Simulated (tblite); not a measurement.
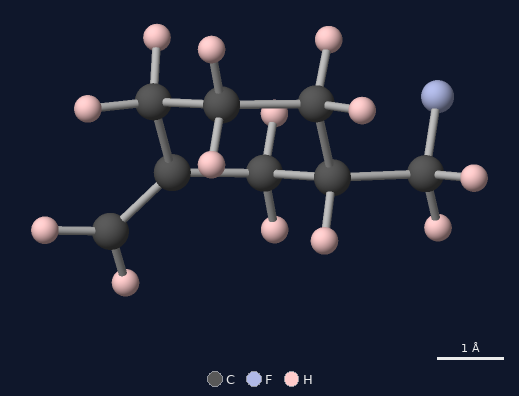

This is the input geometry for a relaxation of C8H13F. Style: ball-and-stick. Shown from a free direction.

Level of theory: tblite 0.8.0, GFN2-xTB geometry optimisation, gas phase.

```xyz
22

C     1.8973    1.9557    0.4396
C     1.1906    0.9256   -0.0624
C     1.7943   -0.4634   -0.1829
C     0.9031   -1.4856    0.5071
C    -0.5539   -1.4109    0.0605
C    -1.1254    0.0096    0.2250
C    -2.5587    0.0890   -0.2773
F    -2.5923   -0.1971   -1.5973
C    -0.2362    1.0372   -0.4978
H     1.4418    2.9445    0.5378
H     2.9176    1.8485    0.7594
H     1.8644   -0.7116   -1.2499
H     2.7928   -0.5036    0.2409
H     0.9527   -1.3388    1.5985
H     1.2893   -2.4907    0.3238
H    -1.1576   -2.1238    0.6375
H    -0.6128   -1.7083   -0.9969
H    -1.1270    0.2431    1.3001
H    -2.9787    1.0903   -0.1281
H    -3.1950   -0.6319    0.2514
H    -0.6306    2.0565   -0.3071
H    -0.2860    0.8849   -1.5828
```

**Where does the relaxation end?**

After 33 geometry steps the energy has fallen by 8.02 kJ/mol. H14 moves most after the best rigid fit: 0.085 Å. Largest moves by element: H 0.085 Å, F 0.037 Å, C 0.035 Å. Near-neighbour distances that change, for instance: C1–C2 1.346 → 1.322 Å, C7–F8 1.351 → 1.375 Å, C2–C3 1.519 → 1.500 Å, C9–H21 1.109 → 1.092 Å. Bond angles that change, for instance: C3–C4–C5 113.2° → 110.4°, F8–C7–H19 108.5° → 106.4°. The run took 0.76 s on 1 thread of Intel(R) Xeon(R) Processor @ 2.50GHz, with other jobs on the host.

Step by step:

| step | E − E(0), kJ/mol |
| --- | --- |
| 0 | 0.00 |
| 1 | -4.09 |
| 2 | -5.50 |
| 3 | -6.09 |
| 4 | -6.69 |
| 5 | -6.94 |
| 6 | -7.17 |
| 7 | -7.28 |
| 8 | -7.36 |
| 9 | -7.41 |
| 10 | -7.46 |
| 11 | -7.50 |
| 12 | -7.57 |
| 14 | -7.72 |
| 15 | -7.78 |
| 16 | -7.81 |
| 17 | -7.84 |
| 18 | -7.86 |
| 20 | -7.90 |
| 21 | -7.92 |
| 22 | -7.93 |
| 23 | -7.94 |
| 25 | -7.96 |
| 26 | -7.97 |
| 27 | -7.98 |
| 28 | -7.99 |
| 29 | -8.00 |
| 31 | -8.02 |
| 32 | -8.02 |
| 33 | -8.02 |

The structure at the end:

```xyz
22

C     1.8752    1.9340    0.4557
C     1.1991    0.9168   -0.0502
C     1.7754   -0.4599   -0.2015
C     0.9006   -1.4749    0.5378
C    -0.5379   -1.4023    0.0379
C    -1.1042    0.0048    0.2330
C    -2.5479    0.0880   -0.2553
F    -2.6293   -0.1982   -1.5978
C    -0.2276    1.0295   -0.4996
H     1.4382    2.9126    0.5635
H     2.8999    1.8350    0.7721
H     1.8007   -0.7221   -1.2630
H     2.7964   -0.4905    0.1817
H     0.9251   -1.2585    1.6086
H     1.2956   -2.4815    0.3888
H    -1.1560   -2.1260    0.5746
H    -0.5707   -1.6549   -1.0240
H    -1.1116    0.2439    1.3025
H    -2.9552    1.0965   -0.1280
H    -3.1860   -0.6402    0.2563
H    -0.6044    2.0383   -0.3205
H    -0.2858    0.8289   -1.5733
```

After the run, drawn alike:

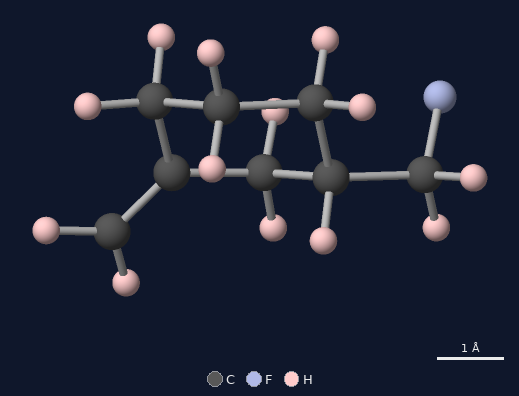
